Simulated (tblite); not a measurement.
Frequency calculation of C$_{6}$H$_{11}$NO$_{2}$Si

The run: frequency calculation of C$_{6}$H$_{11}$NO$_{2}$Si. Method and program: GFN2-xTB harmonic vibrations, gas phase (tblite 0.8.0).

It belongs to a series of runs on one base structure; here: H on C replaced by OCH3.

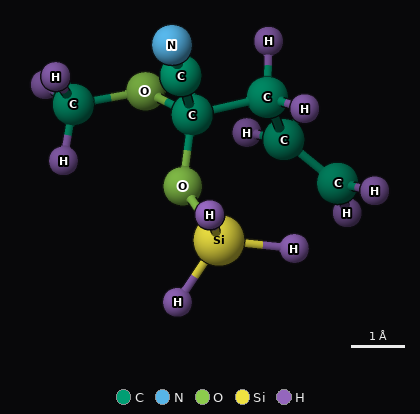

**Figure 1.** The structure (ball-and-stick view, seen at a tilt). Bond lengths as drawn: C–C 1.32 to 1.55 Å, C–H 1.08 to 1.10 Å, C–N 1.14 Å, C–O 1.39 to 1.42 Å, H–Si 1.45 to 1.46 Å and O–Si 1.62 Å.

## The input
```
{"job": {"kind": "ir", "xc": "GFN2-xTB", "basis": "xTB"}, "charge": 0, "multiplicity": 1}
C      2.917597    -0.330614    -0.203695
C      1.950782     0.527936     0.056020
C      0.961463     0.372329     1.165853
C     -0.475488     0.369059     0.595545
C     -1.396534     0.121769     1.714613
N     -2.110756    -0.067044     2.586572
O     -0.700286     1.639624     0.050562
C     -1.965436     1.818886    -0.558815
O     -0.651784    -0.604196    -0.380061
Si    -0.588285    -2.226730    -0.318621
H      3.072324    -1.214394     0.393889
H      3.604897    -0.179789    -1.017981
H      1.805569     1.409466    -0.551715
H      1.124461    -0.557649     1.713225
H      1.032375     1.217606     1.854747
H     -1.956822     2.834002    -0.949009
H     -2.775274     1.706220     0.169908
H     -2.110340     1.107544    -1.375561
H     -0.982253    -2.494581    -1.691151
H     -1.523027    -2.737015     0.685801
H      0.757896    -2.695486     0.012733
```

The first line tells a small driver script what to run in tblite; the rest is the geometry in Å.

Machine: 1 CPU thread, shared host.

Launch command:
```bash
OMP_NUM_THREADS=1 python <driver script> task.json out
```

## What the program printed
```
mode    cm-1     km/mol
  1      41.7      0.50
  2      60.9      0.39
  3      79.2      0.75
  4      90.0      5.92
  5     101.2      2.64
  6     119.6      1.57
  7     133.2      3.35
  8     151.6      0.58
  9     196.8      6.76
 10     212.8      2.84
 11     261.8      5.52
 12     347.7      2.73
 13     402.6      1.14
 14     421.9     11.25
 15     442.5      2.47
 16     554.0      1.54
 17     582.5      8.83
 18     620.7     55.79
 19     623.2     14.85
 20     659.4     60.98
 21     735.4     39.50
 22     740.1    194.89
 23     802.6    255.60
 24     831.2    269.46
 25     859.8     37.09
 26     898.9     13.38
 27     938.8      1.30
 28     971.1     25.73
 29    1017.6    118.78
 30    1026.9     18.10
 31    1053.8     10.57
 32    1063.6    183.46
 33    1125.7     99.66
 34    1133.4     14.52
 35    1143.3    109.30
 36    1176.1     24.63
 37    1202.0     52.02
 38    1258.0      1.33
 39    1297.4      4.60
 40    1394.9      1.18
 41    1410.8      1.12
 42    1440.3      4.90
 43    1459.6      6.05
 44    1478.8      5.05
 45    1719.8      8.14
 46    2242.3    340.09
 47    2270.5    152.75
 48    2354.7    229.97
 49    2399.4    106.92
 50    2934.7     35.35
 51    2967.8     15.48
 52    2970.0     24.02
 53    2987.9     25.20
 54    3035.5     13.37
 55    3084.1      7.08
 56    3098.9     26.41
 57    3131.9     39.43
```

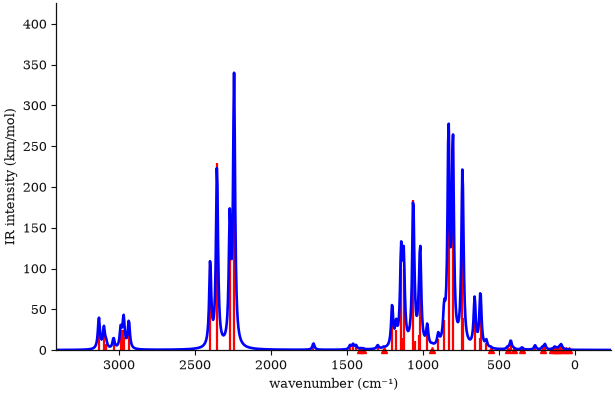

**Figure 2.** Harmonic infrared spectrum, unscaled: sticks (degenerate modes added up, dark ones marked on the axis) with a Lorentzian envelope of 16 cm⁻¹ full width, scaled to the tallest stick. 57 modes from 42 to 3132 cm⁻¹, none imaginary. The strongest line is at 2242 cm⁻¹ (340 km/mol).

## Summary

- outcome: converged
- total energy: −849.5555 eV
- zero-point energy: 96.8700 kcal/mol
- wall time: 1.7 s
- peak memory: 0.18 GiB

Hardware: one thread of Arm Neoverse N1. The machine was shared with other jobs.
